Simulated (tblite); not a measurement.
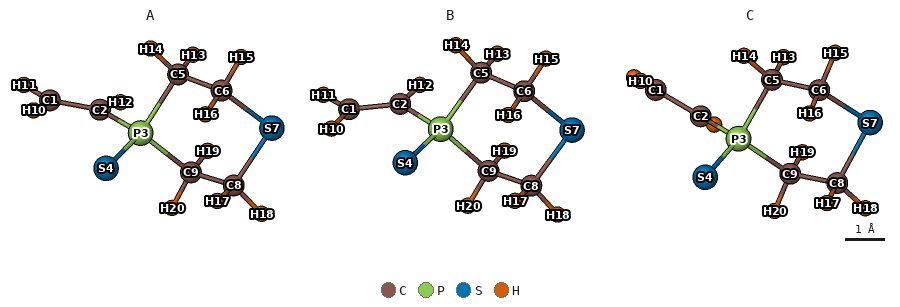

3 geometries from one relaxation of C₆H₁₁PS₂, in shuffled order. A ball-and-stick model, seen from a free direction.

Level of theory: GFN2-xTB geometry optimisation, gas phase (tblite). 

Question: Put them in the order of the run, from the start to the converged end.

Answer: C, A, B. They are steps 0, 70, 120, at +5.92 kcal/mol, +1.11 kcal/mol relative to the last. H10 moves most after the best rigid fit: 1.27 Å. Largest moves by element: H 1.27 Å, C 0.53 Å, S 0.37 Å, P 0.25 Å. Near-neighbour distances that change, for instance: C2–P3 1.748 → 1.816 Å, P3–C9 1.812 → 1.851 Å, P3–C5 1.816 → 1.851 Å, P3–S4 1.964 → 1.935 Å. Bond angles that change, for instance: C1–C2–H12 116.9° → 123.0°, C1–C2–P3 124.9° → 119.9°, P3–C9–C8 113.1° → 108.8°. Groups turn about C2–P3 by about 50°. The energy falls by 5.92 kcal/mol in 120 geometry steps.

The GFN2-xTB geometry optimisation behind this (20 atoms in its input) took 1.2 s of wall time on one thread of Arm Neoverse V1, with a peak memory of 0.18 GiB. The host was shared, so the time is rough.
